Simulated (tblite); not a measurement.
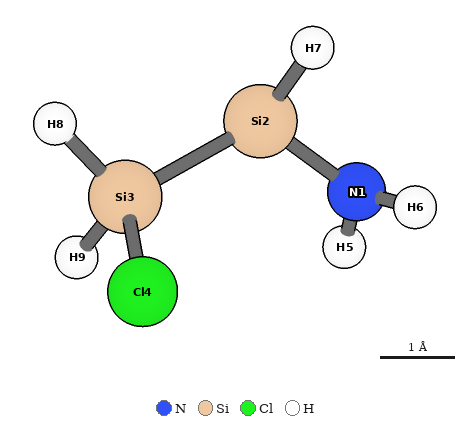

*The structure (ball-and-stick view, seen at a tilt; atoms are numbered from 1 in the order of the input).*

Bond lengths as drawn: Cl–Si 2.05 Å, H–N 1.01 Å, H–Si 1.46 to 1.47 Å, N–Si 1.73 Å and Si–Si 2.29 Å.

# Si$_{2}$NH$_{5}$Cl: polarizability calculation

- system: Si$_{2}$NH$_{5}$Cl, multiplicity 2, SMILES N[SiH][SiH2]Cl
- method: GFN2-xTB, U-SCC (tblite 0.8.0)

The geometry comes from this level: GFN2-xTB.

**Input (xtb_job.py)**
```python
import json
import numpy as np
from tblite.interface import Calculator
from tblite.library import ffi
from tblite.interface import symbols_to_numbers

symbols = list(map(str, np.loadtxt("geom.xyz", skiprows=2, usecols=0, dtype=str, ndmin=1)))
numbers = np.array(symbols_to_numbers(symbols))
positions = np.loadtxt("geom.xyz", skiprows=2, usecols=(1, 2, 3), ndmin=2) / 0.5291772

def dipole(field):
    xtb = Calculator("GFN2-xTB", numbers, positions, charge=0, uhf=1)
    xtb.set("verbosity", 0)
    xtb.set("accuracy", 0.01)
    xtb.add("spin-polarization", 1.0)
    xtb.add("electric-field", ffi.new("double[3]", list(field)))
    return xtb.singlepoint()

F = 0.001  # field step, atomic units
wfn = dipole([0.0, 0.0, 0.0])
alpha = np.array([(dipole(F * v).get('dipole') - dipole(-F * v).get('dipole')) / (2 * F) for v in np.eye(3)])
print(f"E = {wfn.get('energy'):.8f} Eh")
print("polarizability tensor (bohr^3)")
for row in alpha:
    print("".join(f"{v:12.4f}" for v in row))
w = np.linalg.eigvalsh((alpha + alpha.T) / 2)
print("principal values", np.round(w, 3), " isotropic %.3f" % w.mean())
out = {k: np.asarray(wfn.get(k)).tolist() for k in ("energy", "gradient", "charges", "dipole", "orbital-energies", "orbital-occupations")}
out.update(symbols=symbols, positions=(positions * 0.529177210903).tolist(), alpha=alpha.tolist())
json.dump(out, open("results.json", "w"))
```

**File geom.xyz**
```
9
start geometry
N     -0.025940     1.836830    -0.679220
Si     0.919300     0.503780    -0.125470
Si    -0.128630    -1.294520     0.822520
Cl    -1.572330    -2.289800    -0.248520
H     -0.707410     2.266820    -0.074940
H     -0.318420     1.909250    -1.642430
H      1.813380     0.286100    -1.270010
H      0.849360    -2.324490     1.170350
H     -0.829310    -0.893970     2.047720
```

Run on 1 thread of Intel Xeon @ 2.50GHz (Skylake/Cascade Lake), 189 GiB of memory available, shared host.

Command:
```bash
python xtb_job.py
```

**Log**
```
E = -13.48271251 Eh
polarizability tensor (bohr^3)
    117.9740     35.1359      8.1679
     35.1374    124.8999      2.9494
      8.1690      2.9501     88.7381
principal values [ 82.865  91.146 157.601]  isotropic 110.537
```

**Key numbers**

- outcome: converged
- total energy: −13.482713 hartree
- basis functions: 36
- largest force: 0.068 eV/Å
- dipole moment: 1.34 D
- wall time: 0.58 s
- peak memory: 0.068 GiB
